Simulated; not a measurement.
# The potential across five layers of 1T-HfS₂

Five layers of 1T-HfS₂ between vacuum on both sides (PBE-D3(BJ), 18 × 18 k-points in the plane). The curve is the electrostatic potential energy of an electron, averaged over planes parallel to the surface; zero is the valence edge.

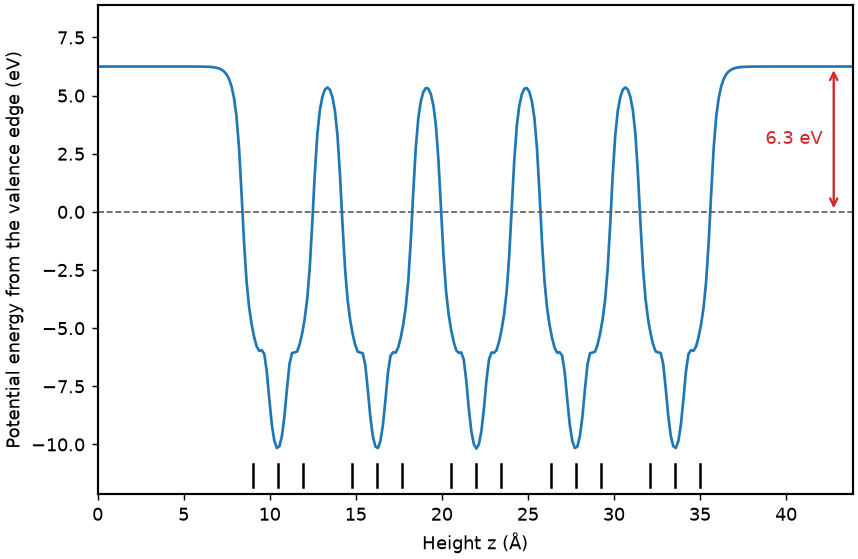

Away from the layers the potential is flat, and its height above the valence edge is the ionisation energy: 6.3 eV on the upper face and 6.2 eV on the lower one. The ticks at the foot mark the 15 atomic layers, 26.0 Å from the first to the last. Near the atoms the curve depends on how their cores are smoothed; only its flat parts count here. PBE puts the valence edge too high as a rule, so measured ionisation energies tend to be larger.

Unless a measurement is named, the values are calculated.

Measured cost: 3.4 min on 4 threads of Arm Neoverse V1, shared host (SCF, bands and DOS, PBE-D3(BJ), HfS2, 15 atoms, k-mesh 18×18×1, cutoff 420 eV).
